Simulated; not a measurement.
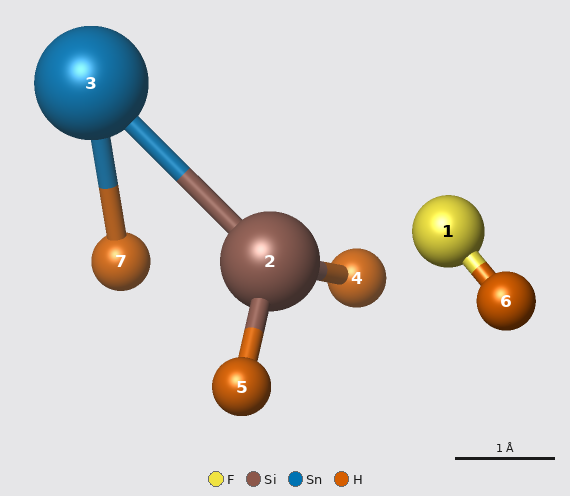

The species has charge +1 and is a spin singlet. Computed geometry: PBE-D4/def2-SVP optimisation. No frequency run is at hand to confirm it as a minimum.

What are the angles Sn3–Si2–H4, Sn3–Si2–H5, H4–Si2–H5, Si2–Sn3–H7?

```json
{"angle": "Sn3–Si2–H4", "degrees": "118.0"}
{"angle": "Sn3–Si2–H5", "degrees": "118.5"}
{"angle": "H4–Si2–H5", "degrees": "114.4"}
{"angle": "Si2–Sn3–H7", "degrees": "43.4"}
```

Cost: the calculation behind this (7 atoms in its input) needed 70 s on 2 threads of Intel Xeon at 2.5 GHz. The host was shared with other jobs. The program was a development build.
